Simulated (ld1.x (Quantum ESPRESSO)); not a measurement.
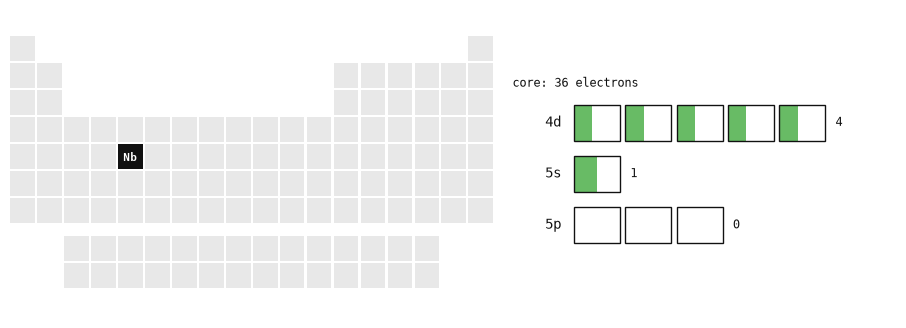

Left, the place of niobium in the periodic table; right, the valence shells of the reference configuration: a box for each of the 2l + 1 orbitals, shaded by the share of the shell that is filled, with the electron count at the right.

**Run report: Nb, pseudopotential generation (part 1 of 2)**

Niobium (Nb, Z = 41), core [Kr], reference valence 4d4 5s1 5p0, valence charge 5. Computed at this level: RRKJ potential, PBEsol, fully relativistic, made with ld1.x (Quantum ESPRESSO) 7.5.

Input:
```
 &input
   title='Nb', zed=41., rel=2, dft='PBESOL', iswitch=3,
   config='[Kr] 4d4 5s1 5p0', rel_dist='average',
   nld=5, rlderiv=3.60, eminld=-2.0, emaxld=5.0, deld=0.02
 /
 &inputp
   pseudotype=2, tm=.false., rho0=0.005, lloc=2,
   nlcc=.true., new_core_ps=.true.,
   file_pseudopw='Nb.UPF', file_wfcaegen='ae.wfc', file_wfcncgen='nc.wfc', file_beta='beta', file_chi='chi'
 /
3
5S  1  0   1.00   0.00  3.30  3.30  0.0
5P  2  1   0.00   0.00  2.80  2.80  0.0
4D  3  2   4.00   0.00  2.15  2.15  0.0
 &test
   configts(1)='4d4 5s1 5p0'
 /
```

Input of the test run:
```
 &input
   title='Nb', zed=41., rel=2, dft='PBESOL', iswitch=2,
   config='[Kr] 4d4 5s1 5p0', rel_dist='average'
 /
 &test
   file_pseudo='Nb.UPF', nconf=8,
   configts(1)='4d4 5s1 5p0',
   configts(2)='4d4 5s0 5p0',
   configts(3)='4d3 5s0 5p0',
   configts(4)='4d2 5s0 5p0',
   configts(5)='4d5 5s0 5p0',
   configts(6)='4d1 5s0 5p0',
   configts(7)='4d4 5s0.5 5p0',
   configts(8)='4d3 5s1 5p0'
 /
```

Hardware: 1 CPU thread, shared host.

Launched with:
```bash
ld1.x < Nb.in > Nb.out
```

Log:
```
     Program LD1 v.7.5
     --------------------------- All-electron run ----------------------------

     Nb
     dirac relativistic calculation

     atomic number is 41.00
     dft =PBESOL   lsd =0 sic =0 latt =0  beta=0.20 tr2=1.0E-14
     Exchange-correlation= PBESOL
                           (   1   4  10   8   0   0   0)
     mesh =1227 r(mesh) = 100.62774 a.u. xmin = -7.00 dx = 0.01250
     1 Ry =  13.60569312 eV, c = 137.03599908

     n l j   nl                  e(Ry)          e(Ha)          e(eV)
     Spin orbit split results
     1 0 0.5 1S 1( 2.00)     -1380.8806      -690.4403    -18787.8381
     2 0 0.5 2S 1( 2.00)      -193.1254       -96.5627     -2627.6053
     2 1 0.5 2P 1( 2.00)      -177.2660       -88.6330     -2411.8269
     2 1 1.5 2P 1( 4.00)      -170.2333       -85.1167     -2316.1424
     3 0 0.5 3S 1( 2.00)       -32.2045       -16.1022      -438.1639
     3 1 0.5 3P 1( 2.00)       -26.2347       -13.1173      -356.9407
     3 1 1.5 3P 1( 4.00)       -25.0950       -12.5475      -341.4354
     4 0 0.5 4S 1( 2.00)        -4.2867        -2.1433       -58.3233
     4 1 0.5 4P 1( 2.00)        -2.6399        -1.3200       -35.9178
     4 1 1.5 4P 1( 4.00)        -2.4850        -1.2425       -33.8099
     3 2 1.5 3D 1( 4.00)       -14.5443        -7.2722      -197.8859
     3 2 2.5 3D 1( 6.00)       -14.3321        -7.1661      -194.9984
     4 2 1.5 4D 1( 1.60)        -0.2315        -0.1158        -3.1501
     4 2 2.5 4D 1( 2.40)        -0.2201        -0.1101        -2.9951
     5 0 0.5 5S 1( 1.00)        -0.2949        -0.1475        -4.0129
     5 1 0.5 5P 1( 0.00)        -0.0844        -0.0422        -1.1478
     5 1 1.5 5P 1( 0.00)        -0.0777        -0.0388        -1.0569
     Averaged results
     1 0     1S 1( 2.00)     -1380.8806      -690.4403    -18787.8381
     2 0     2S 1( 2.00)      -193.1254       -96.5627     -2627.6053
     2 1     2P 1( 6.00)      -172.5776       -86.2888     -2348.0372
     3 0     3S 1( 2.00)       -32.2045       -16.1022      -438.1639
     3 1     3P 1( 6.00)       -25.4749       -12.7375      -346.6039
     4 0     4S 1( 2.00)        -4.2867        -2.1433       -58.3233
     4 1     4P 1( 6.00)        -2.5366        -1.2683       -34.5125
     3 2     3D 1(10.00)       -14.4170        -7.2085      -196.1534
     4 2     4D 1( 4.00)        -0.2247        -0.1123        -3.0571
     5 0     5S 1( 1.00)        -0.2949        -0.1475        -4.0129
     5 1     5P 1( 0.00)        -0.0799        -0.0400        -1.0872

     final scf error:  4.7E-15 reached in  33 iterations

     Etot =   -7635.993726 Ry,   -3817.996863 Ha, -103892.987321 eV

     Ekin =    7903.767636 Ry,    3951.883818 Ha,  107536.236969 eV
     Encl =  -18445.576984 Ry,   -9222.788492 Ha, -250964.859924 eV
     Eh   =    3139.271141 Ry,    1569.635571 Ha,   42711.959780 eV
     Exc  =    -233.455519 Ry,    -116.727759 Ha,   -3176.324147 eV

     normalization and overlap integrals

     s(1S/1S) =  1.000000  <r> =   0.0361  <r2> =    0.0018  r(max) =   0.0235
     s(2S/2S) =  1.000000  <r> =   0.1578  <r2> =    0.0294  r(max) =   0.1335
     s(2P/2P) =  1.000000  <r> =   0.1346  <r2> =    0.0223  r(max) =   0.1040
     s(2P/2P) =  1.000000  <r> =   0.1391  <r2> =    0.0236  r(max) =   0.1080
     s(3S/3S) =  1.000000  <r> =   0.4434  <r2> =    0.2254  r(max) =   0.3961
     s(3P/3P) =  1.000000  <r> =   0.4388  <r2> =    0.2245  r(max) =   0.3815
     s(3P/3P) =  1.000000  <r> =   0.4494  <r2> =    0.2352  r(max) =   0.3912
     s(4S/4S) =  1.000000  <r> =   1.1590  <r2> =    1.5249  r(max) =   1.0371
     s(4P/4P) =  1.000000  <r> =   1.2820  <r2> =    1.8893  r(max) =   1.1040
     s(4P/4P) =  1.000000  <r> =   1.3139  <r2> =    1.9854  r(max) =   1.1319
     s(3D/3D) =  1.000000  <r> =   0.4311  <r2> =    0.2243  r(max) =   0.3325
     s(3D/3D) =  1.000000  <r> =   0.4346  <r2> =    0.2278  r(max) =   0.3367
     s(4D/4D) =  1.000000  <r> =   2.1939  <r2> =    6.1338  r(max) =   1.4902
     s(4D/4D) =  1.000000  <r> =   2.2288  <r2> =    6.3445  r(max) =   1.5090
     s(5S/5S) =  1.000000  <r> =   3.7024  <r2> =   15.7553  r(max) =   3.0769
     s(5P/5P) =  1.000000  <r> =   5.2862  <r2> =   33.0180  r(max) =   4.1018
     s(5P/5P) =  1.000000  <r> =   5.4516  <r2> =   35.1327  r(max) =   4.2056

     ------------------------ End of All-electron run ------------------------

     --------------------- Generating NC pseudopotential ---------------------

      Generating local pot.: lloc=2, j= 1.50, matching radius rcloc =   2.1500

      Generating local pot.: lloc=2, j= 2.50, matching radius rcloc =   2.1500

      Computing core charge for nlcc:

       r > 1.65 : true rho core
      Core charge pseudized with two Bessel functions
      Integrated core pseudo-charge :  11.48

     Fully relativistic calculation: |psi|^2

     Wfc 5S LC norm =  0.99997265 SC norm =  0.00002594 missing  0.00000142

     Wfc 5P LC norm =  0.99998707 SC norm =  0.00001280 missing  0.00000013

     Wfc 5P LC norm =  0.99998784 SC norm =  0.00000997 missing  0.00000218

      Wfc   5S  rcut= 3.275  Estimated cut-off energy=        4.23 Ry
      Using 4 Bessel functions for this wfc, rho(0) = 0.005
      This function has    0 nodes for 0 < r <    3.275

      Wfc   5P  rcut= 2.819  Estimated cut-off energy=       21.16 Ry
      This function has    0 nodes for 0 < r <    2.819

      Wfc   5P  rcut= 2.819  Estimated cut-off energy=       21.09 Ry
      This function has    0 nodes for 0 < r <    2.819

     ------------------- End of pseudopotential generation -------------------

     --------------------------- All-electron run ----------------------------

     Nb
     dirac relativistic calculation

     atomic number is 41.00
     dft =PBESOL   lsd =0 sic =0 latt =0  beta=0.20 tr2=1.0E-14
     Exchange-correlation= PBESOL
                           (   1   4  10   8   0   0   0)
     mesh =1227 r(mesh) = 100.62774 a.u. xmin = -7.00 dx = 0.01250
     1 Ry =  13.60569312 eV, c = 137.03599908

     n l j   nl                  e(Ry)          e(Ha)          e(eV)
     Spin orbit split results
     1 0 0.5 1S 1( 2.00)     -1380.8806      -690.4403    -18787.8381
     2 0 0.5 2S 1( 2.00)      -193.1254       -96.5627     -2627.6053
     2 1 0.5 2P 1( 2.00)      -177.2660       -88.6330     -2411.8269
     2 1 1.5 2P 1( 4.00)      -170.2333       -85.1167     -2316.1424
     3 0 0.5 3S 1( 2.00)       -32.2045       -16.1022      -438.1639
     3 1 0.5 3P 1( 2.00)       -26.2347       -13.1173      -356.9407
     3 1 1.5 3P 1( 4.00)       -25.0950       -12.5475      -341.4354
     4 0 0.5 4S 1( 2.00)        -4.2867        -2.1433       -58.3233
     4 1 0.5 4P 1( 2.00)        -2.6399        -1.3200       -35.9178
     4 1 1.5 4P 1( 4.00)        -2.4850        -1.2425       -33.8099
     3 2 1.5 3D 1( 4.00)       -14.5443        -7.2722      -197.8859
     3 2 2.5 3D 1( 6.00)       -14.3321        -7.1661      -194.9984
     4 2 1.5 4D 1( 1.60)        -0.2315        -0.1158        -3.1501
     4 2 2.5 4D 1( 2.40)        -0.2201        -0.1101        -2.9951
     5 0 0.5 5S 1( 1.00)        -0.2949        -0.1475        -4.0129
     5 1 0.5 5P 1( 0.00)        -0.0844        -0.0422        -1.1478
     5 1 1.5 5P 1( 0.00)        -0.0777        -0.0388        -1.0569
     Averaged results
     1 0     1S 1( 2.00)     -1380.8806      -690.4403    -18787.8381
     2 0     2S 1( 2.00)      -193.1254       -96.5627     -2627.6053
     2 1     2P 1( 6.00)      -172.5776       -86.2888     -2348.0372
     3 0     3S 1( 2.00)       -32.2045       -16.1022      -438.1639
     3 1     3P 1( 6.00)       -25.4749       -12.7375      -346.6039
     4 0     4S 1( 2.00)        -4.2867        -2.1433       -58.3233
     4 1     4P 1( 6.00)        -2.5366        -1.2683       -34.5125
     3 2     3D 1(10.00)       -14.4170        -7.2085      -196.1534
     4 2     4D 1( 4.00)        -0.2247        -0.1123        -3.0571
     5 0     5S 1( 1.00)        -0.2949        -0.1475        -4.0129
     5 1     5P 1( 0.00)        -0.0799        -0.0400        -1.0872

     final scf error:  4.7E-15 reached in  33 iterations

     Etot =   -7635.993726 Ry,   -3817.996863 Ha, -103892.987321 eV

     Ekin =    7903.767636 Ry,    3951.883818 Ha,  107536.236969 eV
     Encl =  -18445.576984 Ry,   -9222.788492 Ha, -250964.859924 eV
     Eh   =    3139.271141 Ry,    1569.635571 Ha,   42711.959780 eV
     Exc  =    -233.455519 Ry,    -116.727759 Ha,   -3176.324147 eV

     normalization and overlap integrals

     s(1S/1S) =  1.000000  <r> =   0.0361  <r2> =    0.0018  r(max) =   0.0235
     s(2S/2S) =  1.000000  <r> =   0.1578  <r2> =    0.0294  r(max) =   0.1335
     s(2P/2P) =  1.000000  <r> =   0.1346  <r2> =    0.0223  r(max) =   0.1040
     s(2P/2P) =  1.000000  <r> =   0.1391  <r2> =    0.0236  r(max) =   0.1080
     s(3S/3S) =  1.000000  <r> =   0.4434  <r2> =    0.2254  r(max) =   0.3961
     s(3P/3P) =  1.000000  <r> =   0.4388  <r2> =    0.2245  r(max) =   0.3815
     s(3P/3P) =  1.000000  <r> =   0.4494  <r2> =    0.2352  r(max) =   0.3912
     s(4S/4S) =  1.000000  <r> =   1.1590  <r2> =    1.5249  r(max) =   1.0371
     s(4P/4P) =  1.000000  <r> =   1.2820  <r2> =    1.8893  r(max) =   1.1040
     s(4P/4P) =  1.000000  <r> =   1.3139  <r2> =    1.9854  r(max) =   1.1319
     s(3D/3D) =  1.000000  <r> =   0.4311  <r2> =    0.2243  r(max) =   0.3325
     s(3D/3D) =  1.000000  <r> =   0.4346  <r2> =    0.2278  r(max) =   0.3367
     s(4D/4D) =  1.000000  <r> =   2.1939  <r2> =    6.1338  r(max) =   1.4902
     s(4D/4D) =  1.000000  <r> =   2.2288  <r2> =    6.3445  r(max) =   1.5090
     s(5S/5S) =  1.000000  <r> =   3.7024  <r2> =   15.7553  r(max) =   3.0769
     s(5P/5P) =  1.000000  <r> =   5.2862  <r2> =   33.0180  r(max) =   4.1018
     s(5P/5P) =  1.000000  <r> =   5.4516  <r2> =   35.1327  r(max) =   4.2056

     ------------------------ End of All-electron run ------------------------

     Computing logarithmic derivative in   3.59735
     Computing logarithmic derivative in   3.59735
     Computing the partial wave expansion
     R is outside the sphere for l=    0 j= 0.50
     R is outside the sphere for l=    1 j= 0.50
     R is outside the sphere for l=    1 j= 1.50
       no projector for channel:   2
       no projector for channel:   2

     ---------------------- Testing the pseudopotential ----------------------

     Nb
     dirac relativistic calculation

     atomic number is 41.00   valence charge is  5.00
     dft =PBESOL   lsd =0 sic =0 latt =0  beta=0.20 tr2=1.0E-14
     mesh =1227 r(mesh) = 100.62774 xmin = -7.00 dx = 0.01250

     n l  j  nl             e AE (Ry)       e PS (Ry)    De AE-PS (Ry)
     3 2 1.5 4D   1( 1.60)       -0.23153       -0.22464       -0.00689  !
     3 2 2.5 4D   1( 2.40)       -0.22014       -0.22464        0.00450
     1 0 0.5 5S   1( 1.00)       -0.29494       -0.29494        0.00000
     2 1 0.5 5P   1( 0.00)       -0.08436       -0.08436       -0.00000
     2 1 1.5 5P   1( 0.00)       -0.07768       -0.07768        0.00000

     eps = 6.8E-15  iter = 15

     Etot =   -7635.993726 Ry,   -3817.996863 Ha, -103892.987321 eV
     Etotps =   -26.150195 Ry,     -13.075098 Ha,    -355.791531 eV

     Ekin =      12.010159 Ry,       6.005080 Ha,     163.406540 eV
     Encl =     -27.307927 Ry,     -13.653964 Ha,    -371.543275 eV
     Ehrt =       9.201818 Ry,       4.600909 Ha,     125.197109 eV
     Ecxc =     -20.438940 Ry,     -10.219470 Ha,    -278.085944 eV
     (Ecc =     -16.146541 Ry,      -8.073271 Ha,    -219.684886 eV)
     Epseu=       0.384695 Ry,       0.192347 Ha,       5.234040 eV

     ---------------------- End of pseudopotential test ----------------------
```

Output of the test run (extracts):
```
     ---------------------- Testing the pseudopotential ----------------------

     Nb
     dirac relativistic calculation

     atomic number is 41.00   valence charge is  5.00
     dft =PBESOL   lsd =0 sic =0 latt =0  beta=0.20 tr2=1.0E-14
     mesh =1227 r(mesh) = 100.62774 xmin = -7.00 dx = 0.01250

     n l  j  nl             e AE (Ry)       e PS (Ry)    De AE-PS (Ry)
     3 2 1.5 4D   1( 1.60)       -0.23153       -0.22464       -0.00689  !
     3 2 2.5 4D   1( 2.40)       -0.22014       -0.22464        0.00450
     1 0 0.5 5S   1( 1.00)       -0.29494       -0.29494        0.00000
     2 1 0.5 5P   1( 0.00)       -0.08436       -0.08436       -0.00000
     2 1 1.5 5P   1( 0.00)       -0.07768       -0.07768        0.00000

     eps = 7.8E-15  iter = 12

     Etot =   -7635.993726 Ry,   -3817.996863 Ha, -103892.987321 eV
     Etotps =   -26.150195 Ry,     -13.075098 Ha,    -355.791530 eV

     Ekin =      12.010160 Ry,       6.005080 Ha,     163.406551 eV
     Encl =     -27.307928 Ry,     -13.653964 Ha,    -371.543288 eV
     Ehrt =       9.201818 Ry,       4.600909 Ha,     125.197113 eV
     Ecxc =     -20.438940 Ry,     -10.219470 Ha,    -278.085947 eV
     (Ecc =     -16.146541 Ry,      -8.073271 Ha,    -219.684886 eV)
     Epseu=       0.384695 Ry,       0.192347 Ha,       5.234040 eV

     ---------------------- End of pseudopotential test ----------------------

     ---------------------- Testing the pseudopotential ----------------------

     Nb
     dirac relativistic calculation

     atomic number is 41.00   valence charge is  5.00
     dft =PBESOL   lsd =0 sic =0 latt =0  beta=0.20 tr2=1.0E-14
     mesh =1227 r(mesh) = 100.62774 xmin = -7.00 dx = 0.01250

     n l  j  nl             e AE (Ry)       e PS (Ry)    De AE-PS (Ry)
     3 2 1.5 4D   1( 1.60)       -0.69132       -0.68285       -0.00847  !
     3 2 2.5 4D   1( 2.40)       -0.67900       -0.68285        0.00385
     1 0 0.5 5S   1( 0.00)       -0.69005       -0.69175        0.00170
     2 1 0.5 5P   1( 0.00)       -0.42410       -0.42556        0.00145
     2 1 1.5 5P   1( 0.00)       -0.41223       -0.41360        0.00137

     eps = 3.8E-15  iter = 10

     Etot =   -7635.504751 Ry,   -3817.752376 Ha, -103886.334484 eV
     Etotps =   -25.660489 Ry,     -12.830244 Ha,    -349.128737 eV
     dEtot_ae =       0.488974 Ry
     dEtot_ps =       0.489706 Ry,   Delta E=      -0.000732 Ry

     Ekin =      12.637671 Ry,       6.318836 Ha,     171.944279 eV
     Encl =     -25.157051 Ry,     -12.578526 Ha,    -342.279120 eV
     Ehrt =       7.070140 Ry,       3.535070 Ha,      96.194158 eV
     Ecxc =     -20.211249 Ry,     -10.105625 Ha,    -274.988055 eV
     (Ecc =     -16.146541 Ry,      -8.073271 Ha,    -219.684886 eV)

     ---------------------- End of pseudopotential test ----------------------

     ---------------------- Testing the pseudopotential ----------------------

     Nb
     dirac relativistic calculation

     atomic number is 41.00   valence charge is  5.00
     dft =PBESOL   lsd =0 sic =0 latt =0  beta=0.20 tr2=1.0E-14
     mesh =1227 r(mesh) = 100.62774 xmin = -7.00 dx = 0.01250

     n l  j  nl             e AE (Ry)       e PS (Ry)    De AE-PS (Ry)
     3 2 1.5 4D   1( 1.20)       -1.41102       -1.41609        0.00507  !
     3 2 2.5 4D   1( 1.80)       -1.39624       -1.41609        0.01984  !
     1 0 0.5 5S   1( 0.00)       -1.23563       -1.24119        0.00556  !
     2 1 0.5 5P   1( 0.00)       -0.89948       -0.89948        0.00000
     2 1 1.5 5P   1( 0.00)       -0.88046       -0.88046        0.00000

     eps = 9.6E-15  iter = 10

     Etot =   -7634.473764 Ry,   -3817.236882 Ha, -103872.307188 eV
     Etotps =   -24.624877 Ry,     -12.312439 Ha,    -335.038522 eV
     dEtot_ae =       1.519962 Ry
     dEtot_ps =       1.525318 Ry,   Delta E=      -0.005356 Ry

     Ekin =      11.006208 Ry,       5.503104 Ha,     149.747088 eV
     Encl =     -20.540331 Ry,     -10.270166 Ha,    -279.465442 eV
     Ehrt =       4.407183 Ry,       2.203591 Ha,      59.962778 eV
     Ecxc =     -19.497937 Ry,      -9.748968 Ha,    -265.282946 eV
     (Ecc =     -16.146541 Ry,      -8.073271 Ha,    -219.684886 eV)

     ---------------------- End of pseudopotential test ----------------------

     ---------------------- Testing the pseudopotential ----------------------

     Nb
     dirac relativistic calculation

     atomic number is 41.00   valence charge is  5.00
     dft =PBESOL   lsd =0 sic =0 latt =0  beta=0.20 tr2=1.0E-14
     mesh =1227 r(mesh) = 100.62774 xmin = -7.00 dx = 0.01250

     n l  j  nl             e AE (Ry)       e PS (Ry)    De AE-PS (Ry)
     3 2 1.5 4D   1( 0.80)       -2.25631       -2.29800        0.04169  !
     3 2 2.5 4D   1( 1.20)       -2.23900       -2.29800        0.05900  !
     1 0 0.5 5S   1( 0.00)       -1.86485       -1.88666        0.02181  !
     2 1 0.5 5P   1( 0.00)       -1.46338       -1.46338        0.00000
     2 1 1.5 5P   1( 0.00)       -1.43688       -1.43688        0.00000

     eps = 8.9E-15  iter =  7

     Etot =   -7632.658804 Ry,   -3816.329402 Ha, -103847.613397 eV
     Etotps =   -22.778862 Ry,     -11.389431 Ha,    -309.922210 eV
     dEtot_ae =       3.334922 Ry
     dEtot_ps =       3.371333 Ry,   Delta E=      -0.036411 Ry

     Ekin =       8.327469 Ry,       4.163734 Ha,     113.300984 eV
     Encl =     -14.676808 Ry,      -7.338404 Ha,    -199.688140 eV
     Ehrt =       2.121184 Ry,       1.060592 Ha,      28.860174 eV
     Ecxc =     -18.550707 Ry,      -9.275354 Ha,    -252.395227 eV
     (Ecc =     -16.146541 Ry,      -8.073271 Ha,    -219.684886 eV)

     ---------------------- End of pseudopotential test ----------------------

     ---------------------- Testing the pseudopotential ----------------------

     Nb
     dirac relativistic calculation

     atomic number is 41.00   valence charge is  5.00
     dft =PBESOL   lsd =0 sic =0 latt =0  beta=0.20 tr2=1.0E-14
     mesh =1227 r(mesh) = 100.62774 xmin = -7.00 dx = 0.01250

     n l  j  nl             e AE (Ry)       e PS (Ry)    De AE-PS (Ry)
     3 2 1.5 4D   1( 2.00)       -0.14666       -0.14008       -0.00658  !
     3 2 2.5 4D   1( 3.00)       -0.13659       -0.14008        0.00349
     1 0 0.5 5S   1( 0.00)       -0.25571       -0.25886        0.00314
     2 1 0.5 5P   1( 0.00)       -0.06533       -0.06765        0.00231
     2 1 1.5 5P   1( 0.00)       -0.06013       -0.06229        0.00217

     eps = 5.5E-15  iter = 13

     Etot =   -7635.899402 Ry,   -3817.949701 Ha, -103891.703978 eV
     Etotps =   -26.053673 Ry,     -13.026836 Ha,    -354.478276 eV
     dEtot_ae =       0.094324 Ry
     dEtot_ps =       0.096522 Ry,   Delta E=      -0.002198 Ry

     Ekin =      13.275067 Ry,       6.637534 Ha,     180.616489 eV
     Encl =     -28.282879 Ry,     -14.141439 Ha,    -384.808170 eV
     Ehrt =       9.599017 Ry,       4.799509 Ha,     130.601285 eV
     Ecxc =     -20.644878 Ry,     -10.322439 Ha,    -280.887879 eV
     (Ecc =     -16.146541 Ry,      -8.073271 Ha,    -219.684886 eV)

     ---------------------- End of pseudopotential test ----------------------
```

(Continued in part 2.) Outcome of the run: generated, with a ghost state; no spin-orbit splitting in 4d.

The calculation behind this took 2.1 s on one thread (processor not recorded).
